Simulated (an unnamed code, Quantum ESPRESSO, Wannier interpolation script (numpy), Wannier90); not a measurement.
# 2H MnI2 monolayer in the unnamed code and in Quantum ESPRESSO with Wannier90, part 2 of 2

The same cell of 2H MnI2 monolayer goes through two programs. Which numbers are robust?

unnamed code, and Quantum ESPRESSO with Wannier90; PBE, plane waves, spinors with spin–orbit coupling; Wannier interpolation.

So far. Step 7 (Sums over the zone): On the meshes from coarse to fine the spin Hall component z:xy at 100 K reads -0.010, -0.010 and -0.010 (hbar/e) e²/h. The value is small.

**8. SCF on spinors, Quantum ESPRESSO**

Level of this step: PBE plane-wave DFT on spinors with spin-orbit coupling, PseudoDojo norm-conserving fully relativistic potentials (Quantum ESPRESSO).

The second program starts from the same cell and the same pattern of moments (typed as fractions of the valence charge, somewhat larger).

Starting order: parallel moments, majority spin along (0.00, 0.00, 1.00).

scf.in reads:

```
&control
  calculation = 'scf', prefix = 'w', outdir = './tmp', pseudo_dir = './pseudo'
/
&system
  ibrav = 0, nat = 3, ntyp = 2
  ecutwfc = 82
  occupations = 'smearing', smearing = 'fd', degauss = 0.003675
  nbnd = 39
  noncolin = .true., lspinorb = .true.
  starting_magnetization(1) = 0.400, angle1(1) = 0.0000, angle2(1) = 0.0000
/
&electrons
  conv_thr = 1e-09, mixing_beta = 0.4, mixing_mode = 'plain', electron_maxstep = 100
/
CELL_PARAMETERS angstrom
 4.03304823 0.00000000 0.00000000
 -2.01652411 3.49272222 0.00000000
 0.00000000 0.00000000 16.60000000
ATOMIC_SPECIES
 Mn 1.0 Mn.upf
 I 1.0 I.upf
ATOMIC_POSITIONS crystal
 Mn 0.00000000 -0.00000000 0.50000000
 I 0.33333333 0.66666667 0.60968261
 I 0.33333333 0.66666667 0.39031739
K_POINTS automatic
 6 6 1 0 0 0
```

Run with:

```
$ OMP_NUM_THREADS=1 mpirun -n 4 pw.x -nk 4 -in scf.in > scf.out
```

The log of the run:

```text
[excerpt: banner, timings and solver notes left out]
Program PWSCF v.7.5 starts
     bravais-lattice index     =            0
     lattice parameter (alat)  =       7.6214  a.u.
     unit-cell volume          =    1577.9824 (a.u.)^3
     number of atoms/cell      =            3
     number of atomic types    =            2
     number of electrons       =        29.00
     number of Kohn-Sham states=           39
[...]
Called by *egterg:
     Called by h_psi:
     General routines
     Parallel routines
=------------------------------------------------------------------------------=
   JOB DONE.
=------------------------------------------------------------------------------=
=------------------------------------------------------------------------------=
   JOB DONE.
=------------------------------------------------------------------------------=
[key lines of the parts left out:]
total magnetization       =    -0.00     0.00     4.99 Bohr mag/cell
!    total energy              =    -269.67011410 Ry
the Fermi energy is    -0.3219 ev
convergence has been achieved in  13 iterations
```

Hardware: 4 MPI ranks of Arm Neoverse V2, shared host.

Numbers from this step:

* Fermi energy: -0.3219 eV
* magnetization: 0, 0, 4.99 μB
* absolute magnetization: 5 μB

The run ends ferromagnetic, in the typed pattern.

**9. States on the Wannier mesh**

This interface needs every point of a uniform mesh, without symmetry, and many empty states for the outer window.

nscf.in reads:

```
&control
  calculation = 'nscf', prefix = 'w', outdir = './tmp', pseudo_dir = './pseudo', verbosity = 'low'
/
&system
  ibrav = 0, nat = 3, ntyp = 2
  ecutwfc = 82
  occupations = 'smearing', smearing = 'fd', degauss = 0.003675
  nbnd = 102
  noncolin = .true., lspinorb = .true.
  starting_magnetization(1) = 0.400, angle1(1) = 0.0000, angle2(1) = 0.0000
  nosym = .true., noinv = .true.
/
&electrons
  conv_thr = 1e-09, mixing_beta = 0.4, mixing_mode = 'plain', electron_maxstep = 100, diago_full_acc = .true.
/
CELL_PARAMETERS angstrom
 4.03304823 0.00000000 0.00000000
 -2.01652411 3.49272222 0.00000000
 0.00000000 0.00000000 16.60000000
ATOMIC_SPECIES
 Mn 1.0 Mn.upf
 I 1.0 I.upf
ATOMIC_POSITIONS crystal
 Mn 0.00000000 -0.00000000 0.50000000
 I 0.33333333 0.66666667 0.60968261
 I 0.33333333 0.66666667 0.39031739
K_POINTS crystal
16
 0.0000000000 0.0000000000 0.0000000000 0.06250000
 0.0000000000 0.2500000000 0.0000000000 0.06250000
 0.0000000000 0.5000000000 0.0000000000 0.06250000
 ... (the rest of the uniform mesh)
```

Run with:

```
$ OMP_NUM_THREADS=1 mpirun -n 4 pw.x -nk 4 -in nscf.in > nscf.out
```

The log of the run:

```text
[excerpt: banner, timings and solver notes left out]
[banner, memory and clock lines left out]
     bravais-lattice index     =            0
     lattice parameter (alat)  =       7.6214  a.u.
     unit-cell volume          =    1577.9824 (a.u.)^3
     number of atoms/cell      =            3
     number of atomic types    =            2
     number of electrons       =        29.00
     number of Kohn-Sham states=          102
     kinetic-energy cutoff     =      82.0000  Ry
     charge density cutoff     =     328.0000  Ry
[...]
10.6629  10.7105  10.8157  10.8417  10.9051  10.9598  11.0448  11.1033
    11.4318  11.8079  12.9202  12.9944  13.0179  13.0979  13.2332  13.4857
    13.5147  13.5732  13.6565  13.8567  14.0323  14.0487  14.1456  14.2096
    14.2429  14.5571  15.0235  15.1274  15.1944  15.2510  15.3306  15.4011
    15.6380  15.8557  16.0612  16.3967  17.1827  17.4257
     the Fermi energy is    -0.3111 ev
     (compare with:    -0.3219 eV, computed in scf)
     XML data file, pseudopotentials, collected wavefunctions
```

**10. The interface to Wannier90**

Overlaps between neighbouring points give spreads and the position operator; the spin matrices serve the spin current.

pw2wan.in reads:

```
&inputpp
  outdir = './tmp', prefix = 'w', seedname = 'w'
  write_mmn = .true., write_amn = .true., write_spn = .true., spn_formatted = .true.
/
```

Run with:

```
$ OMP_NUM_THREADS=1 mpirun -n 4 pw2wannier90.x -in pw2wan.in > pw2wannier90.out
```

The log of the run:

```text
[excerpt: banner, timings and solver notes left out]
[banner, memory and clock lines left out]
     Reading nscf_save data
     ./tmp/w.save/
     IMPORTANT: XC functional enforced from input :
     Exchange-correlation= PBE
                           (   1   4   3   4   0   0   0)
     Any further DFT definition will be discarded
     Please, verify this is what you really want
     Reading collected, re-writing distributed wavefunctions
      Spin CASE ( non-collinear )
  Wannier mode is: standalone
  -----------------
  *** Reading nnkp
  -----------------
[...]
0.000000    0.000000    2.057997  2  1  1    1.000000
[... cut ...]
  *** Compute  A projections
  Number of local k points =       16
  AMN calculated
  ---------------
  *** Compute  M
  ---------------
  Number of local k points =       16
  MMN calculated
  ------------------
  *** Compute  Spin
  ------------------
  Number of local k points =       16
  SPIN calculated
  *** Orbital terms are not computed
  *** SHC terms are not computed
  ----------------
  *** Write bands
  ----------------
  *** Plot info is not printed
  *** Parity info is not printed
  ------------
  *** Stop pp
  ------------
     Internal routines:
     Internal routines:
```

**11. Wannier90**

The subspace is chosen for smoothness across the zone with the frozen states kept; with no localisation steps the functions are the projections of the trial orbitals on that subspace.

w.win reads:

```
num_wann = 28
num_bands = 94
exclude_bands = 1-8
dis_win_max = 15.96
dis_froz_max = 2.26
dis_num_iter = 100
dis_conv_tol = 1e-7
dis_mix_ratio = 0.8
num_iter = 0
conv_tol = 1e-6
conv_window = 4
num_print_cycles = 50
guiding_centres = true
spinors = true
spn_formatted = true
write_u_matrices = true
begin projections
f=0.000000,-0.000000,0.500000:s;d
f=0.333333,0.666667,0.609683:s;p
f=0.333333,0.666667,0.390317:s;p
end projections
begin unit_cell_cart
ang
 4.03304823 0.00000000 0.00000000
 -2.01652411 3.49272222 0.00000000
 0.00000000 0.00000000 16.60000000
end unit_cell_cart
begin atoms_frac
Mn 0.00000000 -0.00000000 0.50000000
I 0.33333333 0.66666667 0.60968261
I 0.33333333 0.66666667 0.39031739
end atoms_frac
mp_grid = 4 4 1
begin kpoints
 0.0000000000 0.0000000000 0.0000000000
 0.0000000000 0.2500000000 0.0000000000
 0.0000000000 0.5000000000 0.0000000000
 ... (the rest of the uniform mesh)
end kpoints
```

Run with:

```
$ OMP_NUM_THREADS=1 mpirun -n 4 wannier90.x w > wannier90.out
```

The log of the run:

```text
[excerpt: banners, tables of k-points and intermediate centres left out]
                                    SYSTEM
                                    ------
                              Lattice Vectors (Ang)
                    a_1     4.033048   0.000000   0.000000
                    a_2    -2.016524   3.492722   0.000000
                    a_3     0.000000   0.000000  16.600000
                   Unit Cell Volume:     233.83286  (Ang^3)
                        Reciprocal-Space Vectors (Ang^-1)
                    b_1     1.557925   0.899468  -0.000000
[...]
 All done: wannier90 exiting
```

Numbers from this step:

```
gauge-invariant spread : 33.43 Å²
diagonal spread        : 0.1923 Å²
off-diagonal spread    : 11.92 Å²
total spread           : 45.55 Å²
```

Interpolated by postw90 (geninterp) along a path through the zone, the model misses the run's bands near the Fermi energy by 12 meV r.m.s. (60 meV at most).

**12. Interpolation on dense meshes**

The same sums are made on Wannier90's model.

A script takes Wannier90's subspace and gauge as they are, with no iterations of its own, and reads the exact spin matrices. Pairs of states closer than 0.02 eV are damped in the spin and orbital sums (the key broadening serves the optics alone). Meshes are rounded to multiples of the Wannier mesh, and the results are averaged over the point group, which imposes its zeros and equalities. The cell holds 16.6 Å along the normal, vacuum included. Logs give S/cm of that cell; tables and results give the sheet's conductance, and components with a current or field along the normal have no meaning. The axis is that of the majority spin, which the programs print as a positive magnetization.

berry.in reads:

```
seed = w
model = wannier90
reduce_mesh = true
fermi_energy = -0.28194
temperature = 100
threads = 4
moments = 0.000 -0.000 4.467  -0.000 0.000 0.109  0.000 -0.000 0.109
meshes = 48 48 1  100 100 1  148 148 1
outer_window = -14.01 15.96
frozen_window = -14.01 2.26
broadening = 0.2
plane = -0.5 -0.5 -0.0  1 0 0  0 1 0
plane_points = 61
filled_bands = 21
```

Run with:

```
$ python berry.py berry.in
```

The log of the run:

```text
Wannier interpolation of Berry-phase quantities

 bands 94, functions 28, k-points 16 (4 4 1), neighbours 8
 states in the outer window: 82 to 93; frozen: 26 to 27
 subspace: Omega_I = 33.4312 A^2 [...]; least singular value of the projections 4.12e-01; [...]; share on the trial orbitals 0.9558
 total spread 45.5457 A^2
   n      centre (A)                     spread (A^2)
   1    0.0000    0.0000    8.3000     3.4988
   2   -0.0001    0.0000    8.3000     2.2421
   3    0.0000    0.0000    8.3000     0.6152
   4    0.0000    0.0000    8.3000     1.1276
   5    0.0000   -0.0013    8.3000     0.5894
   6    0.0000   -0.0034    8.3000     0.8891
[...]
sums are averaged over 12 operations of the point group (6 with time reversal)
 model ready after 0 s

 anomalous Hall conductivity at the Fermi level (S/cm)
   mesh            T = 0: yz          zx          xy    |  T: yz          zx          xy       seconds   points summed
   48   48    1          0.0         0.0         0.0  |         0.0         0.0         0.0       0.8      2304
  100  100    1          0.0         0.0         0.0  |         0.0         0.0         0.0       0.6      1872
  148  148    1          0.0         0.0         0.0  |         0.0         0.0         0.0       1.3      3952
 mesh 48 48 1: spin Hall z:xy x:yz y:zx      -2.4       1.6       0.7; orbital     -28.6     -15.8     -36.0; Nernst   0.000   0.000   0.000
 mesh 100 100 1: spin Hall z:xy x:yz y:zx      -2.4       1.6       0.7; orbital     -28.6     -15.8     -36.0; Nernst   0.000   0.000   0.000
 mesh 148 148 1: spin Hall z:xy x:yz y:zx      -2.4       1.6       0.7; orbital     -28.6     -15.8     -36.0; Nernst   0.000   0.000   0.000
 largest part removed by the averaging on the shifted mesh 48 48 1 (noise of model and mesh): ahc 0, shc 0, ohc 0

 at the Fermi level, T = 100 K: states below 21.000, density of states 0.000 /eV a cell
[...]
plasma energies xx yy zz (eV):    0.000    0.000    0.000
 spin moment of the model (muB):    0.000    0.000    4.993
 orbital moment about the atoms (muB):   0.0000   0.0000   0.0740
 spin Hall conductivity ((hbar/e) S/cm); rows current, columns field
   x         0.0        0.0        0.0
             0.0        0.0        1.6
             0.0       -0.7        0.0
   y         0.0        0.0       -1.6
             0.0        0.0        0.0
             0.7        0.0        0.0
   z         0.0       -2.4        0.0
             2.4        0.0        0.0
             0.0        0.0        0.0
 orbital (atom-centred) Hall conductivity ((hbar/e) S/cm); rows current, columns field
   x         0.0        0.0        0.0
             0.0        0.0      -15.8
             0.0       36.0        0.0
   y         0.0        0.0       15.8
             0.0        0.0        0.0
           -36.0        0.0        0.0
   z         0.0      -28.6        0.0
            28.6        0.0        0.0
             0.0        0.0        0.0
[...]
curvature map on 61 x 61 points: largest |Omega| x y z (A^2)        0.0        0.0        3.3

 hybrid Wannier centres of the lowest 21 bands of the model
   normal  place   least direct gap (eV)   Chern number
   b3      0.0          1.356                  0

 done after 5 s
```

Elapsed: 5.4 s, on 4 threads; peak memory 0.14 GiB; 13 s of CPU time.

The model follows the run's bands within 1.95 eV of the Fermi energy to 12 meV r.m.s. and 60 meV at worst, inside the 50 and 400 meV that were set as limits.

On the meshes from coarse to fine the Hall conductance at 100 K reads 0.000, 0.000 and 0.000 e²/h. The value is small.

On the meshes from coarse to fine the spin Hall component z:xy at 100 K reads -0.010, -0.010 and -0.010 (hbar/e) e²/h. The value is small.

The flow of the hybrid Wannier centres of the lowest 21 bands gives Chern number 0.

**13. Side by side**

Potentials: norm-conserving in the unnamed code, norm-conserving in Quantum ESPRESSO (PseudoDojo in both, but not the same files for I). Cutoffs 1040 and 1115.7 eV, self-consistent meshes 6×6×1 and 6×6×1, smearing 0.05 and 0.05 eV.

| quantity | unnamed code | Quantum ESPRESSO |
| --- | --- | --- |
| Hall conductivity, xy (e²/h) | -0.001 | 0 |
| Nernst conductivity, xy (nA/K) | 0 | 0 |
| spin Hall conductivity ((hbar/e) e²/h) | -0.01 | -0.01 |
| miss along the path near the Fermi energy, r.m.s. (eV) | 0.01247 | 0.0118 |

The runs together. Anomalous Hall conductivity against shift of the Fermi energy, zero at the neutral filling:

| shift of the Fermi energy (eV) | unnamed code (e²/h) | Quantum ESPRESSO (e²/h) |
| --- | --- | --- |
| -1.50 | -0.515 | -0.608 |
| -1.25 | -0.816 | -0.821 |
| -1.00 | 1.17 | 1.26 |
| -0.75 | -0.311 | -0.307 |
| -0.50 | -0.008 | -0.006 |
| -0.25 | -0.001 | 0 |
| 0.00 | -0.001 | 0 |
| 0.25 | -0.001 | 0 |
| 0.50 | -0.026 | -0.023 |
| 0.75 | -0.161 | -0.159 |
| 1.00 | 0 | 0 |
| 1.25 | 0.434 | 0.465 |
| 1.50 | 0.266 | 0.271 |

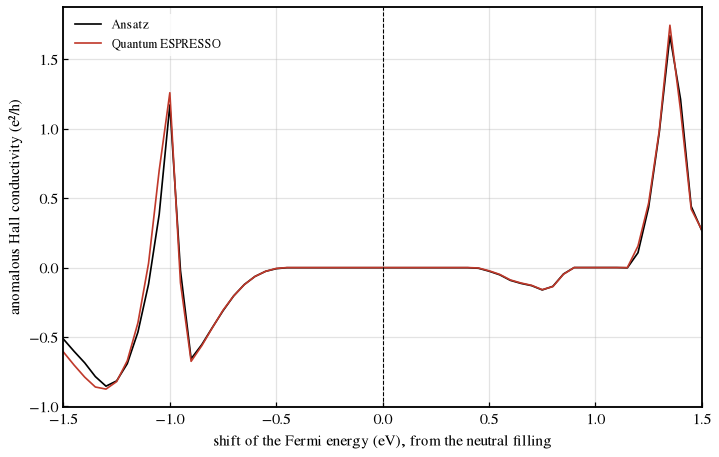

Anomalous Hall conductivity against shift of the Fermi energy.

**14. Outcome**

```json
{
  "Hall conductivity, xy, the unnamed code": "-0.001 e²/h",
  "Hall conductivity, xy, Quantum ESPRESSO": "0 e²/h",
  "spin Hall conductivity, the unnamed code": "-0.01 (hbar/e) e²/h",
  "spin Hall conductivity, Quantum ESPRESSO": "-0.01 (hbar/e) e²/h",
  "index from the hybrid centres": "Chern number 0"
}
```

In words: At the Fermi energy the Hall values are small in both programs, -0.001 and 0. The flow of the hybrid Wannier centres of the lowest 21 bands gives Chern number 0. At the Fermi energy the spin Hall values are small in both programs, -0.01 and -0.01. Both models are summed by one script on like meshes, so this tests the states and the Wannier functions, not the sum. The spin operators differ too: projected for the unnamed code, exact for Quantum ESPRESSO. The self-consistent runs give net moments of 4.99 and 4.99 μB a cell. In the results only the spin Hall component with the spin along the moments is given; where spin–orbit splittings are small, it also hangs on the damping of close pairs (0.02 eV here). Only the intrinsic part is computed; wherever there are carriers, scattering adds side-jump and skew parts of either sign. The typed magnetic state was kept; it was not shown to be the lowest, and a real sample may order otherwise. Without a Hubbard U, semilocal functionals describe the d shells of such compounds poorly.

[Logs and program files are shortened in this print: banners, set-up blocks, solver, clock and traceback lines can be left out without a mark of their own.]

[Logs are printed without paths, hosts, clocks, repeated set-up lines and the standing remarks that a program may print on its own settings, such as how far it seeks lower states.]

[Hosts, paths, dates, database ids (printed as entryN), source tags and the programs' standing remarks are cut or masked in the printed files.]

[Where a cell is said to come from a database of computed structures, the database is the Materials Project.]

[Lattice constants of own cells that a recipe calls measured were typed without a cited source.]
